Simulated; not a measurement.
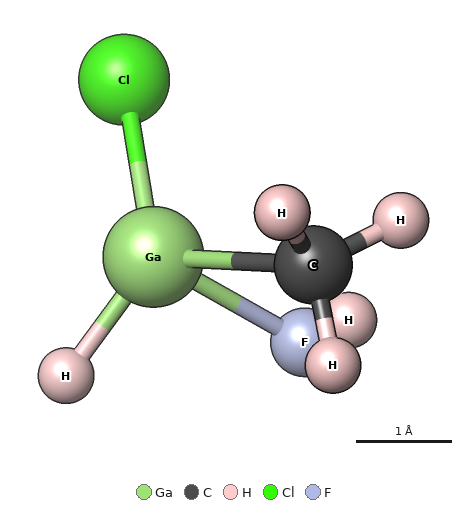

*The structure as given in the input (ball-and-stick view, seen at a tilt). Sticks mark near contacts.*

Bond lengths as drawn: Cl–Ga 2.24 Å, C–Ga 2.33 Å, C–H 1.11 Å, F–Ga 2.00 Å and Ga–H 1.57 Å.

# Geometry relaxation of CH$_{5}$ClFGa

- system: CH$_{5}$ClFGa
- method: RKS PBE-D4/def2-SVP

The input holds or restrains some coordinates. It belongs to a series of runs on one base structure; here: pulled along the bonds that form and break, towards end B.

## Input
```yaml
crystal:
  periodic: [false, false, false]
  atoms:
    - { symbol: Ga, position_ang: [0.0, 0.0, 0.0] }
    - { symbol: C, position_ang: [0.0, 0.0, 2.33] }
    - { symbol: H, position_ang: [-0.9996, -0.3092, 2.7005] }
    - { symbol: H, position_ang: [0.7676, -0.7111, 2.7005] }
    - { symbol: H, position_ang: [0.232, 1.0203, 2.7005] }
    - { symbol: Cl, position_ang: [1.9398, 0.0, -1.12] }
    - { symbol: H, position_ang: [-1.3596, 0.0, -0.785] }
    - { symbol: F, position_ang: [-0.2561, -1.8806, 0.6306] }
    - { symbol: H, position_ang: [-0.1762, -1.2937, 1.7624] }
basis:
  gaussian: { orbitals: def2-SVP }
hamiltonian:
  xc: pbe
  dispersion: d4
relax:
  f_tol: 0.15
  max_steps: 25
  restrain:
    - { distance: [0, 7], at: 1.7, k: 30.0 }
    - { distance: [8, 1], at: 1.11, k: 30.0 }
    - { distance: [0, 1], at: 3.18, k: 30.0 }
    - { distance: [8, 7], at: 2.12, k: 30.0 }
```

Launched with:
```bash
dft run input.yaml --threads 2 --pin off --max-ram 3072MiB --backend cpu --events-out ev --progress --plain --runs-dir out
```

## Output
```
The last accepted step is kept in [file] (removed where the run ends without a failure and the disk answers)
Engine: dft, x86_64-unknown-linux-gnu
Functional definition: PBE
  parameter kappa = 0.804
  parameter beta = 0.06672455060314922
  exchange = pbe_x(kappa = kappa, mu = beta*pi^2/3)
  correlation = pbe_c(beta = beta)
1146 factors; their error is unknown
mean field evaluation 1: about -68696.9190 eV, gradient 6.4e1 eV
mean field evaluation 2: about -68674.8076 eV, gradient 1.1e2 eV
mean field evaluation 4: about -68705.1694 eV, gradient 1.1e1 eV
mean field evaluation 8: about -68705.4131 eV, gradient 4.5e-2 eV
mean field evaluation 16: about -68705.3578 eV, gradient 2.8e-5 eV
mean field -68705.35779777 eV, -2524.8753289038 hartree, gradient 2.8e-5 eV, S^2 0.000000; 0 other end points of the search recorded, 0 dependent functions left out
the calculation of the forces begins
reference -68705.35783678 eV, -2524.8753303375 hartree; 34, 34 occupied and 69, 69 virtual orbitals, 1146 factors
relax step   1: F+E_penalty+E_count = -68705.52749947 eV  Δ(F+E_penalty+E_count) = +0.000e0 eV  max|allowed force component| = 2.895e0 eV/Å  E_restraint = 24.31230517 eV  max|allowed force component, restraints' pulls added| = 2.327e1 eV/Å  Δτ_max = 0.0000 Å  (28 SCF iters, accepted)
  distance Ga 0 - F 7 = 2.0000 Å
  distance H 8 - C 1 = 1.4237 Å
  distance Ga 0 - C 1 = 2.3300 Å
  distance H 8 - F 7 = 1.2774 Å
these checks for a lower state are left out or cut short: starts, cluster_reference, orbital_swaps, neighbouring_geometries, increment
1146 factors; their error is unknown
mean field -68704.71541763 eV, -2524.8517218692 hartree, gradient 9.9e-6 eV, S^2 0.000000; 0 other end points of the search recorded, 0 dependent functions left out
[... from here on the field's lines of each further geometry are left out, up to the last ...]
relax step   2: F+E_penalty+E_count = -68704.88206784 eV  Δ(F+E_penalty+E_count) = +6.454e-1 eV  max|allowed force component| = 2.477e0 eV/Å  E_restraint = 10.10590427 eV  max|allowed force component, restraints' pulls added| = 1.662e1 eV/Å  Δτ_max = 0.1949 Å  (35 SCF iters, accepted)
relax step   3: F+E_penalty+E_count = -68705.03702287 eV  Δ(F+E_penalty+E_count) = -1.550e-1 eV  max|allowed force component| = 3.196e0 eV/Å  E_restraint = 1.73520125 eV  max|allowed force component, restraints' pulls added| = 6.398e0 eV/Å  Δτ_max = 0.1932 Å  (34 SCF iters, accepted)
relax step   4: F+E_penalty+E_count = -68706.48617570 eV  Δ(F+E_penalty+E_count) = -1.449e0 eV  max|allowed force component| = 2.364e0 eV/Å  E_restraint = 0.04691679 eV  max|allowed force component, restraints' pulls added| = 1.875e0 eV/Å  Δτ_max = 0.1994 Å  (34 SCF iters, accepted)
relax step   5: F+E_penalty+E_count = -68707.44114288 eV  Δ(F+E_penalty+E_count) = -9.550e-1 eV  max|allowed force component| = 1.395e0 eV/Å  E_restraint = 0.02620654 eV  max|allowed force component, restraints' pulls added| = 1.683e0 eV/Å  Δτ_max = 0.1948 Å  (29 SCF iters, accepted)
relax step   6: F+E_penalty+E_count = -68707.66711445 eV  Δ(F+E_penalty+E_count) = -2.260e-1 eV  max|allowed force component| = 1.161e0 eV/Å  E_restraint = 0.01925430 eV  max|allowed force component, restraints' pulls added| = 4.974e-1 eV/Å  Δτ_max = 0.2000 Å  (27 SCF iters, accepted)
relax step   7: F+E_penalty+E_count = -68707.68443508 eV  Δ(F+E_penalty+E_count) = -1.732e-2 eV  max|allowed force component| = 1.151e0 eV/Å  E_restraint = 0.01788987 eV  max|allowed force component, restraints' pulls added| = 3.758e-1 eV/Å  Δτ_max = 0.0469 Å  (27 SCF iters, accepted)
relax step   8: F+E_penalty+E_count = -68707.71280903 eV  Δ(F+E_penalty+E_count) = -2.837e-2 eV  max|allowed force component| = 9.835e-1 eV/Å  E_restraint = 0.02903791 eV  max|allowed force component, restraints' pulls added| = 4.957e-1 eV/Å  Δτ_max = 0.1943 Å  (28 SCF iters, accepted)
relax step   9: F+E_penalty+E_count = -68707.72561437 eV  Δ(F+E_penalty+E_count) = -1.281e-2 eV  max|allowed force component| = 1.066e0 eV/Å  E_restraint = 0.01944128 eV  max|allowed force component, restraints' pulls added| = 2.015e-1 eV/Å  Δτ_max = 0.0789 Å  (27 SCF iters, accepted)
the calculation of the forces begins
reference -68707.57183705 eV, -2524.9566933468 hartree; 34, 34 occupied and 69, 69 virtual orbitals, 1146 factors
relax step  10: F+E_penalty+E_count = -68707.72888842 eV  Δ(F+E_penalty+E_count) = -3.274e-3 eV  max|allowed force component| = 1.076e0 eV/Å  E_restraint = 0.01931345 eV  max|allowed force component, restraints' pulls added| = 3.826e-2 eV/Å  Δτ_max = 0.0544 Å  (27 SCF iters, accepted)
  distance Ga 0 - F 7 = 1.7349 Å
  distance H 8 - C 1 = 1.1106 Å
  distance Ga 0 - C 1 = 3.1758 Å
  distance H 8 - F 7 = 2.1271 Å
1146 factors; their error is unknown
mean field evaluation 96: about -68707.5718 eV, gradient 3.1e-2 eV
```

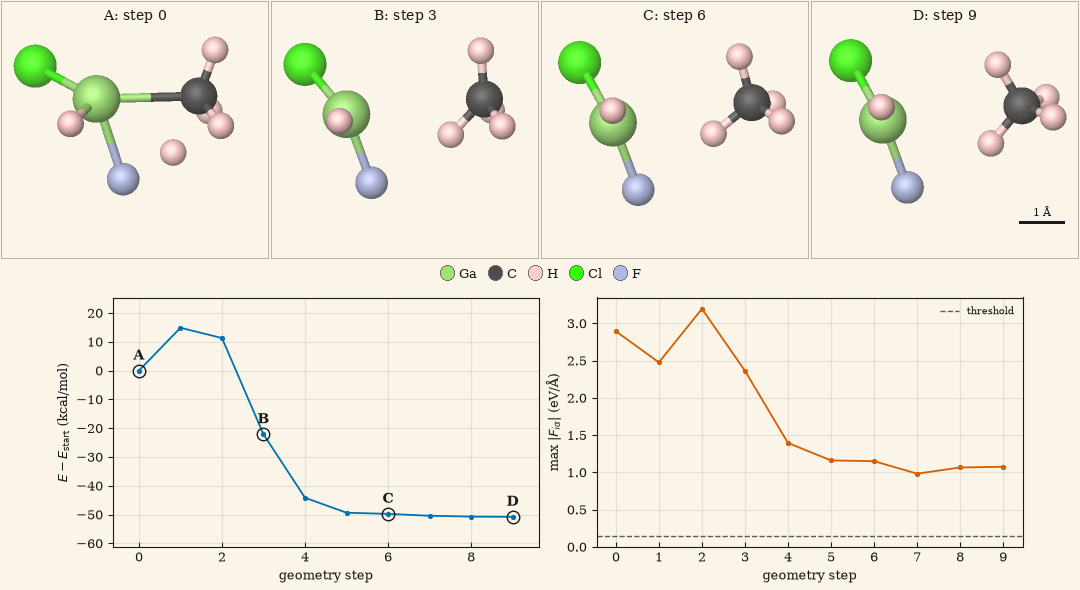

*Frames of the restrained relaxation (ball-and-stick view, seen at a tilt) above the curves, on which the letters mark them (the first geometry is step 0 here and step 1 in the log).*

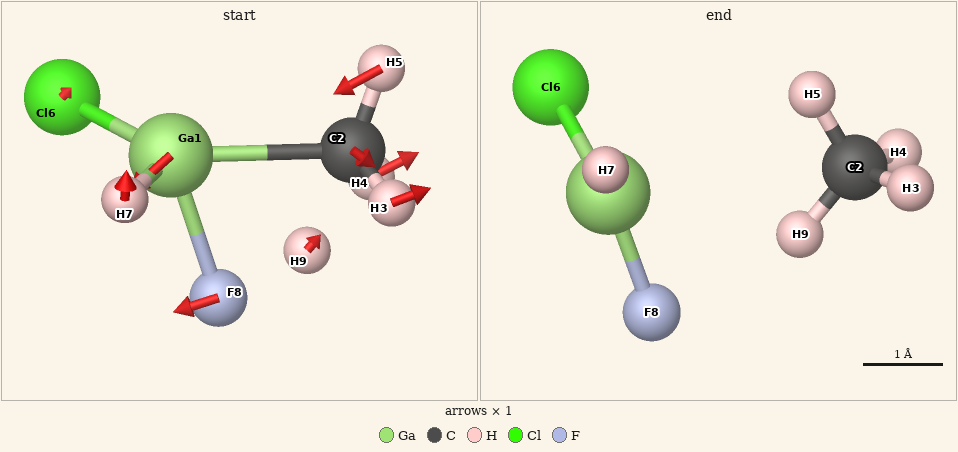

*Before (left) and after (right) the restrained relaxation, at one scale (ball-and-stick view, seen at a tilt). The red arrows give the displacements, at true length.*

Ga1 moves most after the best rigid fit: 0.71 Å. Largest moves by element: Ga 0.71 Å, H 0.70 Å, F 0.61 Å, C 0.38 Å, Cl 0.18 Å. Among the contacts that change: Ga1–C2 2.330 → 3.176 Å, C2–H9 1.424 → 1.111 Å, Ga1–F8 2.000 → 1.735 Å, Ga1–Cl6 2.240 → 2.152 Å. New bonds form: C2–H9 (1.42 → 1.11 Å). Among the angles that change: H7–Ga1–F8 92.7° → 121.4°, Cl6–Ga1–F8 105.6° → 113.5°, Cl6–Ga1–H7 120.0° → 125.0°. The energy falls by 50.8 kcal/mol in 9 geometry steps. Largest force component: 2.9 eV/Å at the start, 1.1 eV/Å at the end. (Atoms are counted from 1 in the order of the input.)

```
mean field -68707.57179561 eV, -2524.9566918237 hartree, gradient 7.4e-6 eV, S^2 0.000000; 1 other end points of the search recorded, 0 dependent functions left out
the calculation of the forces begins
reference -68707.57183705 eV, -2524.9566933468 hartree; 34, 34 occupied and 69, 69 virtual orbitals, 1146 factors
Total energy: -68707.72892987 eV, -2524.9624664012 hartree
Atom 0 at    -0.085826    -0.440084    -0.536933 Å, force     0.073447     0.991160    -0.256953 eV/Å
Atom 1 at    -0.030700    -0.253524     2.632873 Å, force     0.006067     0.006616    -0.077903 eV/Å
Atom 2 at    -0.969636    -0.158780     3.208712 Å, force    -0.001790     0.005835     0.002095 eV/Å
Atom 3 at     0.819262    -0.435159     3.316160 Å, force     0.001229     0.004141     0.003092 eV/Å
Atom 4 at     0.156748     0.698381     2.092988 Å, force    -0.004252    -0.008480    -0.002873 eV/Å
Atom 5 at     1.925263     0.173406    -0.994507 Å, force    -0.006448    -0.001938     0.003001 eV/Å
Atom 6 at    -1.356710     0.426247    -0.769397 Å, force     0.000625    -0.000606    -0.000715 eV/Å
Atom 7 at    -0.196661    -2.073492     0.037195 Å, force    -0.075037    -1.076042     0.152541 eV/Å
Atom 8 at    -0.113841    -1.111295     1.932411 Å, force     0.006160     0.079312     0.177715 eV/Å
Dipole moment:    -0.273269     0.256075     0.054361 e Å
```

## Trajectory as extended XYZ (Å, eV, eV/Å), 10 frames, from step=1 to step=10
```
9
Properties=species:S:1:pos:R:3:forces:R:3 step=1 energy=-68705.52750
Ga    0.0000    0.0000    0.0000    0.2834  -0.8047   0.7835
C     0.0000    0.0000    2.3300   -0.2490  -0.1904  -1.3133
H    -0.9996   -0.3092    2.7005   -0.1726   0.3457   0.3576
H     0.7676   -0.7111    2.7005    0.4486   0.2129   0.5921
H     0.2320    1.0203    2.7005    0.0671  -0.2443  -0.0788
Cl    1.9398    0.0000   -1.1200   -0.6665   0.1946   0.6186
H    -1.3596    0.0000   -0.7850    0.0167   0.6075  -0.0304
F    -0.2561   -1.8806    0.6306    0.2057   0.0528   1.9652
H    -0.1762   -1.2937    1.7624    0.0666  -0.1739  -2.8945
9
Properties=species:S:1:pos:R:3:forces:R:3 step=2 energy=-68704.88207
Ga   -0.0057   -0.0886   -0.1735    0.4393  -1.6159   1.3922
C    -0.0054   -0.0338    2.4765   -0.4482  -0.8684  -1.9998
H    -1.0219   -0.3132    2.7231   -0.8167   0.1048   1.4583
H     0.7885   -0.7246    2.7275    1.0185  -0.3064   1.8009
H     0.2336    1.0212    2.7114    0.1015  -0.2255  -0.6140
Cl    1.9446    0.0014   -1.1229   -0.1064   0.2595   0.2519
H    -1.3754    0.0083   -0.7985   -0.7839   0.8333  -0.4065
F    -0.2519   -1.8746    0.4924    0.3088   0.0710   0.5942
H    -0.1585   -1.1704    1.8835    0.2871   1.7476  -2.4772
9
Properties=species:S:1:pos:R:3:forces:R:3 step=3 energy=-68705.03702
Ga   -0.0067   -0.2090   -0.3157    0.1175  -1.1965   0.6492
C    -0.0141   -0.0651    2.6143   -0.0573  -0.1987  -1.0702
H    -1.0465   -0.3140    2.7761   -1.1103   0.0467   2.2309
H     0.8134   -0.7351    2.7888    1.1156  -0.3254   2.6377
H     0.2354    1.0188    2.6847   -0.0139  -0.5749  -1.1323
Cl    1.9508    0.0092   -1.1215    0.3745   0.3368   0.0366
H    -1.4006    0.0330   -0.8090   -0.8858   1.0050  -0.3443
F    -0.2437   -1.8913    0.3000    0.3001  -0.5139   0.1882
H    -0.1401   -1.0209    2.0016    0.1594   1.4209  -3.1957
9
Properties=species:S:1:pos:R:3:forces:R:3 step=4 energy=-68706.48618
Ga   -0.0186   -0.3476   -0.4488   -0.1811   0.5035  -0.3917
C    -0.0177   -0.0820    2.6865    0.0046  -1.1957  -0.6243
H    -1.0629   -0.3065    2.9531    0.0758   0.3266   1.6800
H     0.8294   -0.7329    2.9875   -0.0871   0.5203   1.8750
H     0.2335    1.0003    2.6127   -0.0888  -0.5759  -0.7132
Cl    1.9751    0.0351   -1.1194    0.1198   0.2388   0.0734
H    -1.4441    0.1094   -0.8204   -0.0885   0.6677  -0.0645
F    -0.2194   -1.9663    0.1406    0.1076  -1.5693   0.5288
H    -0.1274   -0.8839    1.9276    0.1377   1.0839  -2.3636
9
Properties=species:S:1:pos:R:3:forces:R:3 step=5 energy=-68707.44114
Ga   -0.0432   -0.4309   -0.5067   -0.1216   0.7705  -0.5570
C    -0.0189   -0.1152    2.6727   -0.1260  -1.3952  -0.1725
H    -1.0347   -0.2920    3.1085    0.5763   0.2913   0.4284
H     0.8075   -0.7006    3.1618   -0.5258   0.6142   0.4059
H     0.2262    0.9604    2.5724   -0.0426  -0.2437  -0.2982
Cl    1.9664    0.0584   -1.1023   -0.0982   0.1226   0.0976
H    -1.4429    0.1797   -0.8215    0.1541   0.3452   0.0170
F    -0.1989   -2.0598    0.0675    0.0475  -1.3084   0.3870
H    -0.1135   -0.7742    1.7672    0.1363   0.8034  -0.3082
9
Properties=species:S:1:pos:R:3:forces:R:3 step=6 energy=-68707.66711
Ga   -0.0750   -0.5063   -0.5376    0.1651   1.1164  -0.3014
C    -0.0341   -0.1645    2.6298    0.0088  -0.3746  -0.0976
H    -1.0032   -0.2564    3.1574    0.1246   0.1008   0.1313
H     0.7940   -0.6068    3.2189   -0.1163   0.1640   0.1500
H     0.1886    0.8956    2.4009   -0.0324  -0.1105  -0.1298
Cl    1.9384    0.1028   -1.0436   -0.1949  -0.0334   0.0245
H    -1.3796    0.3292   -0.7047    0.0642   0.0188  -0.0660
F    -0.1658   -2.1328    0.0566   -0.0504  -1.1609   0.1763
H    -0.1154   -0.8352    1.7418    0.0314   0.2795   0.1127
9
Properties=species:S:1:pos:R:3:forces:R:3 step=7 energy=-68707.68444
Ga   -0.0826   -0.5095   -0.5334    0.1392   1.0570  -0.2891
C    -0.0295   -0.1769    2.6308   -0.0160  -0.2924  -0.1231
H    -0.9911   -0.2428    3.1721    0.0619   0.0763   0.1226
H     0.8016   -0.5876    3.2336   -0.0496   0.0983   0.1384
H     0.1896    0.8717    2.3606   -0.0118  -0.0080  -0.1104
Cl    1.9158    0.1286   -1.0177   -0.0150  -0.0215  -0.0001
H    -1.3588    0.3435   -0.7403   -0.0825   0.0532  -0.0466
F    -0.1804   -2.1370    0.0555   -0.0528  -1.1506   0.1751
H    -0.1168   -0.8644    1.7584    0.0266   0.1876   0.1332
9
Properties=species:S:1:pos:R:3:forces:R:3 step=8 energy=-68707.71281
Ga   -0.0924   -0.4593   -0.5298    0.1529   0.8687  -0.2949
C    -0.0291   -0.2210    2.6335    0.0968  -0.0028  -0.0065
H    -0.9744   -0.1820    3.2243    0.2147   0.0509  -0.2252
H     0.8095   -0.5084    3.3180   -0.2590   0.1781  -0.3296
H     0.1816    0.7897    2.1847   -0.0877  -0.4957   0.2247
Cl    1.9187    0.1507   -1.0026   -0.0373   0.0211   0.0226
H    -1.3683    0.3893   -0.7772   -0.0345   0.0299   0.0216
F    -0.1741   -2.1081    0.0147   -0.0871  -0.9835   0.1560
H    -0.1237   -1.0252    1.8539    0.0411   0.3335   0.4314
9
Properties=species:S:1:pos:R:3:forces:R:3 step=9 energy=-68707.72561
Ga   -0.0875   -0.4546   -0.5432    0.0900   1.0117  -0.2472
C    -0.0287   -0.2370    2.6300   -0.0077  -0.1561   0.1290
H    -0.9739   -0.1637    3.2067    0.0937   0.0306  -0.0874
H     0.8096   -0.4725    3.3195   -0.0922   0.0839  -0.1148
H     0.1759    0.7314    2.1317    0.0107   0.0191  -0.0017
Cl    1.9231    0.1733   -0.9958   -0.0486  -0.0172   0.0055
H    -1.3647    0.4078   -0.7637    0.0175  -0.0119  -0.0108
F    -0.1901   -2.0879    0.0344   -0.0664  -1.0660   0.1446
H    -0.1157   -1.0711    1.8999    0.0030   0.1060   0.1829
9
Properties=species:S:1:pos:R:3:forces:R:3 step=10 energy=-68707.72889
Ga   -0.0858   -0.4401   -0.5369    0.0734   0.9912  -0.2570
C    -0.0307   -0.2535    2.6329    0.0061   0.0066  -0.0779
H    -0.9696   -0.1588    3.2087   -0.0018   0.0058   0.0021
H     0.8193   -0.4352    3.3162    0.0012   0.0041   0.0031
H     0.1567    0.6984    2.0930   -0.0043  -0.0085  -0.0029
Cl    1.9253    0.1734   -0.9945   -0.0064  -0.0019   0.0030
H    -1.3567    0.4262   -0.7694    0.0006  -0.0006  -0.0007
F    -0.1967   -2.0735    0.0372   -0.0750  -1.0760   0.1525
H    -0.1138   -1.1113    1.9324    0.0062   0.0793   0.1777
```

## Summary

| quantity | value |
| --- | --- |
| outcome | converged under the restraints of the input |
| total energy | −68707.7289 eV |
| mean-field energy | −68707.5718 eV |
| largest force (length of the vector) at the end, held atoms and coordinates included | 1.089 eV/Å |
| hardware | 2 threads of Intel Xeon @ 2.50GHz (Skylake/Cascade Lake), 12 GiB of memory available, shared host |
| wall time | 26 s (CPU time 50 s) |
| peak memory | 0.17 GiB |
